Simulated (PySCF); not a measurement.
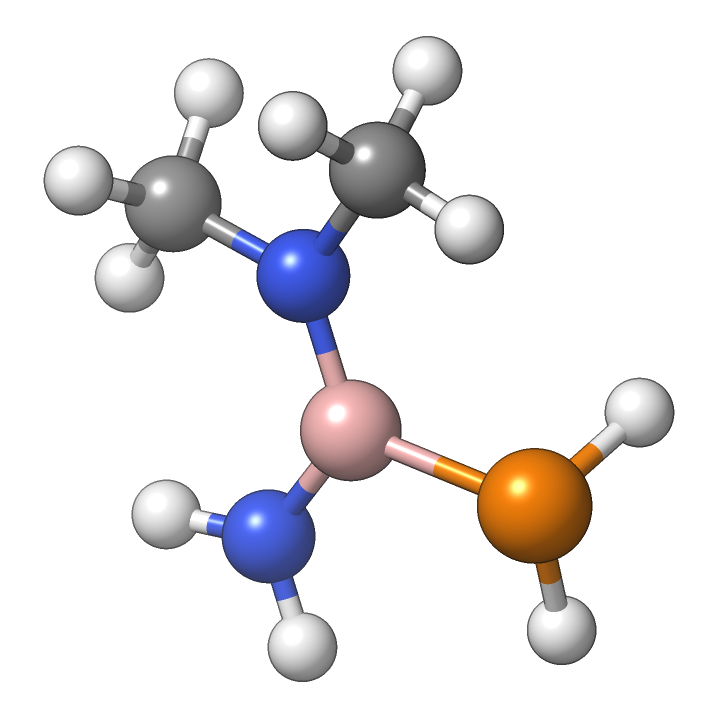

A ball-and-stick model of a molecule. Colours: carbon grey, nitrogen blue, boron pink, phosphorus orange, hydrogen white.

The geometry was computed by an optimisation with GFN2-xTB. No frequency run is at hand to confirm it as a minimum.

Describe the molecule.

Formula C2H10BN2P. Its SMILES string is `CN(C)B(N)P`. It has no ring. This geometry has C1 symmetry. Coordination: 2 C tetrahedral; 2 N trigonal planar; 1 B trigonal planar; 1 P trigonal pyramidal.

The parts below concern this one geometry. Atoms keep their numbers from picture to picture.

**Geometry**

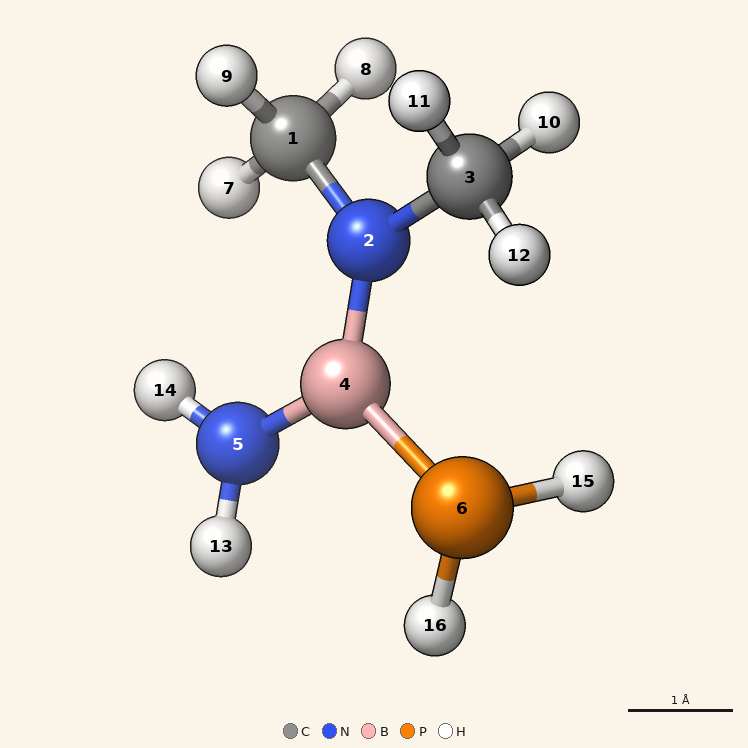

No frequency run is at hand to confirm it as a minimum.

Give the bond lengths.

```csv
bond,length (Å),order
C1–N2,1.445,single
C1–H7,1.086,single
C1–H8,1.095,single
C1–H9,1.096,single
N2–C3,1.444,single
N2–B4,1.404,single
C3–H10,1.096,single
C3–H11,1.095,single
C3–H12,1.089,single
B4–N5,1.404,single
B4–P6,1.939,single
N5–H13,1.004,single
N5–H14,1.005,single
P6–H15,1.386,single
P6–H16,1.386,single
```

**Electronic properties**

No frequency run is at hand to confirm it as a minimum. Properties computed with PBE0/pcSseg-1, gas phase (PySCF 2.14.0).

Predict the main results.

- dipole moment: 2.65 D
- HOMO energy (Kohn–Sham orbital): −6.35 eV
- LUMO energy (Kohn–Sham orbital): 1.02 eV
- HOMO–LUMO gap: 7.37 eV

**Quadrupole coupling**

No frequency run is at hand to confirm it as a minimum. Electric field gradients from the ground-state density, PBE0/pcSseg-1 (PySCF 2.14.0), non-relativistic apart from any core potentials.

Give the largest field-gradient component, the quadrupole coupling constant and the asymmetry for 14N at N2 (Q = 20.44 mb), 11B at B4 (Q = 40.59 mb), 14N at N5 (Q = 20.44 mb), 2H at H7 (Q = 2.86 mb), 2H at H8 (Q = 2.86 mb), 2H at H9 (Q = 2.86 mb), 2H at H10 (Q = 2.86 mb).

```
atom  V_zz (a.u.)  e²qQ/h (MHz)     η
  N2       −0.964         −4.63  0.49
  B4        0.278          2.65  0.22
  N5       −0.844         −4.05  0.42
  H7        0.316         0.212  0.07
  H8        0.296         0.199  0.06
  H9        0.295         0.198  0.05
 H10        0.295         0.198  0.06
```

**Charges**

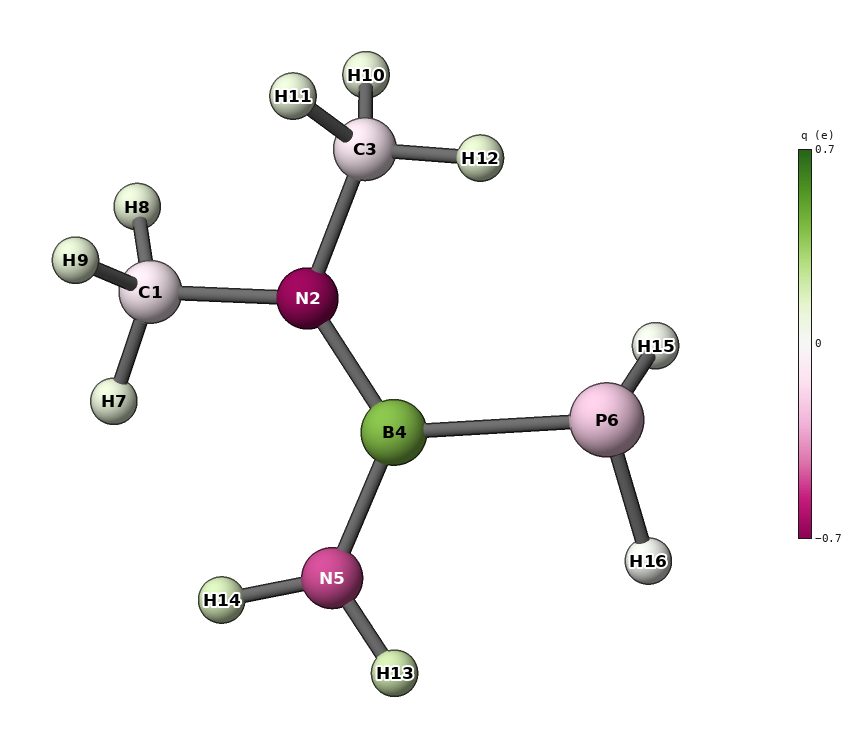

Atoms are coloured by their Mulliken charges. No frequency run is at hand to confirm it as a minimum. Method: PBE0/pcSseg-1, gas phase (PySCF 2.14.0).

**Which atom carries the highest charge (most positive or least negative)?**

B4 (0.40 e).

**And the lowest?**

N2 (−0.65 e).

Give the Mulliken charges atom by atom.

```json
{"atom": "C1", "value (e)": "−0.08"}
{"atom": "N2", "value (e)": "−0.65"}
{"atom": "C3", "value (e)": "−0.09"}
{"atom": "B4", "value (e)": "0.40"}
{"atom": "N5", "value (e)": "−0.48"}
{"atom": "P6", "value (e)": "−0.21"}
{"atom": "H7", "value (e)": "0.10"}
{"atom": "H8", "value (e)": "0.11"}
{"atom": "H9", "value (e)": "0.11"}
{"atom": "H10", "value (e)": "0.11"}
{"atom": "H11", "value (e)": "0.11"}
{"atom": "H12", "value (e)": "0.14"}
{"atom": "H13", "value (e)": "0.19"}
{"atom": "H14", "value (e)": "0.17"}
{"atom": "H15", "value (e)": "0.04"}
{"atom": "H16", "value (e)": "0.02"}
```

Mulliken values depend strongly on the basis set and can even reverse the polarity of a bond. The geometry is semi-empirical. Around B, P such bond lengths and angles can be off by a tenth of an ångström or more and by several degrees, and values that hang on the shape move with them.

Timing: the PBE0/pcSseg-1 NMR shielding run behind this (16 atoms in its input) took 18 s of wall time on one thread (processor not recorded).
